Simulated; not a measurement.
# C$_{5}$H$_{7}$F$_{2}$GaO$_{2}$ (SMILES CC1=CC(C)=[O+][Ga-]([F])([F])[O]1): what the fields show

| atom | x (Å) | y (Å) | z (Å) |
| --- | --- | --- | --- |
| C | 1.5100 | -2.0819 | -0.6772 |
| C | 0.9419 | -0.7796 | -0.2269 |
| C | -0.4378 | -0.5741 | -0.2411 |
| C | -1.0821 | 0.5981 | 0.1552 |
| C | -2.5682 | 0.6941 | 0.0924 |
| O | -0.4974 | 1.6482 | 0.5870 |
| Ga | 1.3707 | 1.8030 | 0.7681 |
| F | 1.7959 | 1.9594 | 2.4556 |
| F | 1.9804 | 3.0067 | -0.3419 |
| O | 1.8090 | 0.0784 | 0.1513 |
| H | 2.2011 | -1.9000 | -1.5037 |
| H | 0.7411 | -2.7854 | -0.9898 |
| H | 2.0954 | -2.5138 | 0.1381 |
| H | -1.0574 | -1.3885 | -0.5866 |
| H | -2.8418 | 1.5321 | -0.5533 |
| H | -3.0288 | -0.2196 | -0.2772 |
| H | -2.9509 | 0.9226 | 1.0900 |

Geometry: PBE0-D4/def2-TZVP.

Method: RKS PBE0-D4/def2-TZVPP.

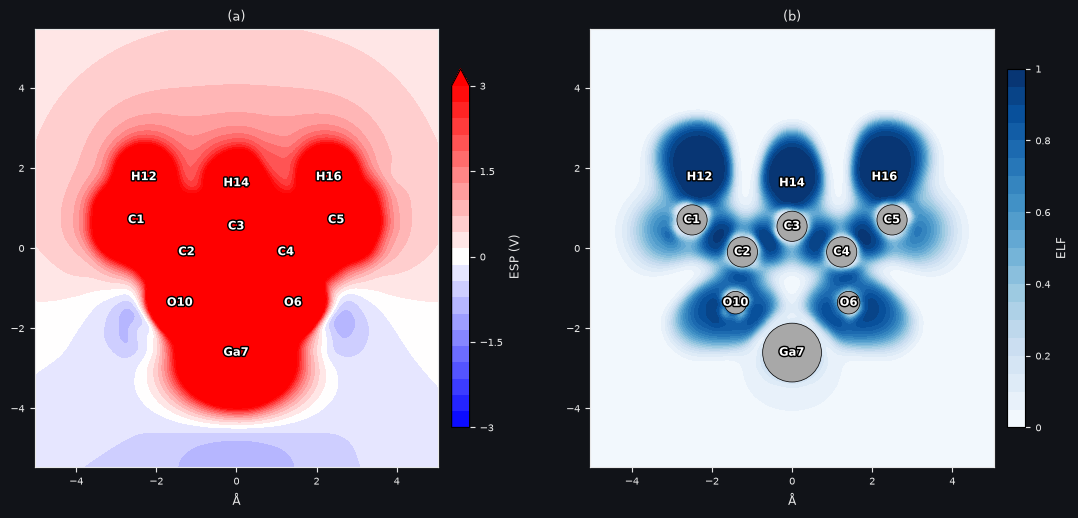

Figure 1. (a) electrostatic potential; (b) electron localisation function on the plane of atoms C2, C3 and C4. Grey discs cover the atomic cores in the ELF map.

Read the bonding off the picture.

Answer.
- The section cuts through C, O, Ga and H sites.
- C–O (1.28 Å): the ELF peaks at about 0.90 between the atoms (a polar covalent bond).
- C–C (1.40 Å): the ELF peaks at about 0.95 between the atoms (a covalent bond).
- Ga–O (1.88 Å): the ELF peaks at about 0.90 in the valence shell of O, 0.6 Å from its nucleus, and is about 0.25 at the midpoint.
- C–H (1.08 Å): the ELF climbs to about 1 towards the hydrogen, as it does in any bond to H: an ordinary covalent bond to hydrogen.
- C–C (1.49 Å): the ELF peaks at about 1 between the atoms: a covalent bond.
- The ELF also peaks beside O10 and O6, away from the bonds: lone-pair regions.
- In this plane, outside the dense part of the molecule, the potential is most negative (−0.9 V) near F9, which lies off the plane.

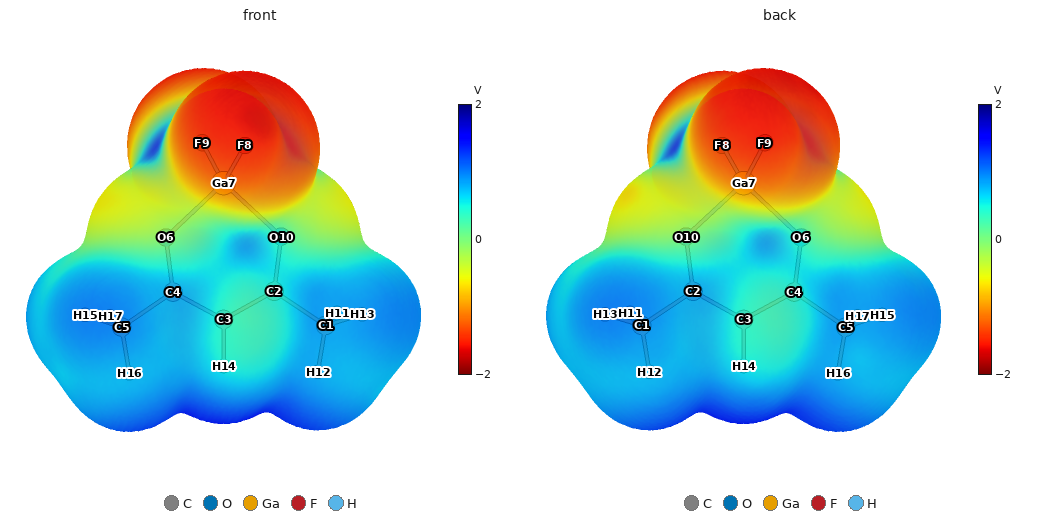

Figure 2. The electrostatic potential painted on the density surface at 0.001 e/bohr³, seen from the front and from behind; red is negative and blue positive.

Which sites attract a positive test charge, and which a negative one?

Answer. A positive charge is drawn to the negative regions and a negative charge to the positive ones. The most negative region (about −1.6 V) lies over F8 and F9, the most positive (about +1.4 V) over H14 and H16.

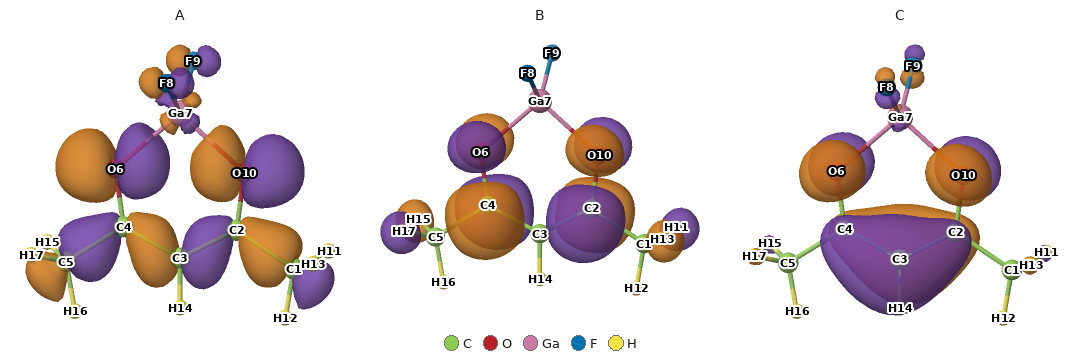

Figure 3. Three frontier orbitals at ±0.1 Å⁻³ᐟ² (orange and purple are the two phases), in no order.

Which picture is the HOMO−1, the HOMO and the LUMO?

Answer. A is the HOMO−1 (−8.93 eV). Its weight (Hirshfeld) is mainly on O6 (about 25 %), O10 (about 25 %), C3 (about 5 %), C2 (about 5 %), C4 (about 5 %), C1 (about 5 %) and C5 (about 5 %). C is the HOMO (−7.92 eV). Its weight (Hirshfeld) is mainly on C3 (about 40 %), O6 (about 15 %), O10 (about 15 %), C2 (about 10 %) and C4 (about 10 %). B is the LUMO (−2.38 eV). Its weight (Hirshfeld) is mainly on C2 (about 25 %), C4 (about 25 %), O6 (about 10 %), O10 (about 10 %) and C3 (about 10 %).

What is the HOMO–LUMO gap?

Answer. 5.54 eV between the orbital energies.

Timing: the PBE0-D4/def2-TZVPP single point behind this (17 atoms in its input) needed 2.7 s of wall time on one NVIDIA H100 GPU, with 4 threads of AMD EPYC 7R13. Launch command: `dft run in.yaml --threads 4 --pin off --events-out ev --progress --plain --max-ram 46080MiB --backend cuda --devices 0, --max-vram 37GiB`. The host and GPU were shared with other jobs. The program was a development build.
